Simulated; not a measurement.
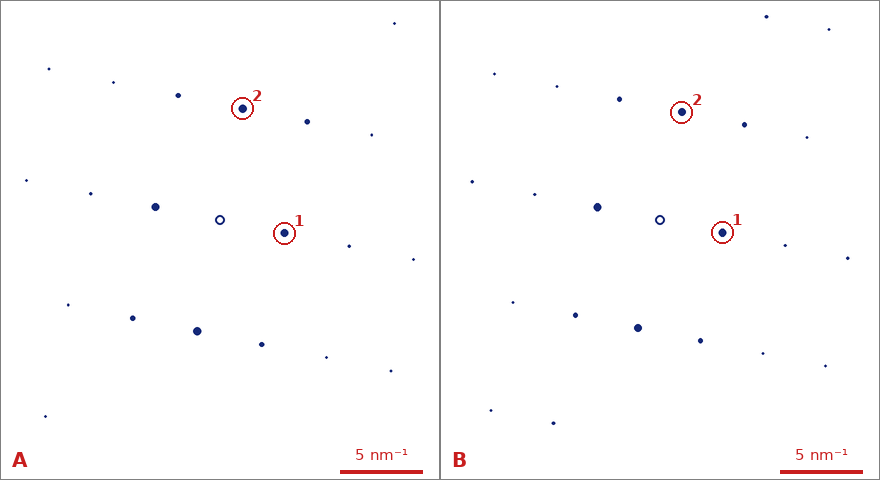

Kinematic electron diffraction patterns (200 kV, B = 0.5 Å², same scale) along [110] of the run's own cell, for the start and the end of one relaxation of Li3P2 with the program, DFT PBE, scalar-relativistic, plane waves, PAW. k mesh 12×12×12. The start is a generated model structure, and the relaxation ends in the nearest stationary point of its symmetry, not necessarily the ground state. Spot 1 is 0 0 -1 and spot 2 is -1 1 0 in both.

Start structure:

```
CELL_PARAMETERS angstrom
1.47895 0.85387 10.36463
-1.47895 0.85387 10.36463
0.00000 -1.70774 10.36463
ATOMIC_POSITIONS crystal
Li 0.00000 0.00000 0.00000
Li 0.21360 0.21360 0.21360
Li 0.78640 0.78640 0.78640
P 0.39625 0.39625 0.39625
P 0.60375 0.60375 0.60375
```

**Which pattern belongs to the start structure, and which to the relaxed one?**

B is the start: its cell gives d(1) = 2.553 Å, d(2) = 1.479 Å and an angle of 90.0°. A is the relaxed structure, with d(1) = 2.474 Å (-3.1 %), d(2) = 1.433 Å (-3.1 %) and 90.0°.

**Summarise the relaxation behind the change.**

The volume changed by -4.5 % to 15.00 Å³ an atom; with the mean shift removed, the atoms moved by up to 0.09 Å relative to the cell; the space group stayed R-3m (No. 166); the free energy fell by 14 meV an atom. Relaxed cell: a = 10.674 Å, b = 10.674 Å, c = 10.674 Å, α = 15.43°, β = 15.43°, γ = 15.43°.

Time and hardware: the PBE cell relaxation behind this (5 atoms in its input) took 98 s on one thread of Intel Xeon Platinum 8488C (Sapphire Rapids), with a peak memory of 0.53 GiB. Launch command: `dft run input.yaml --threads 1 --pin off --max-ram 2560MiB --backend cpu --events-out ev --progress --plain --runs-dir out`. The host was shared, so the time is rough. The program was a development build.
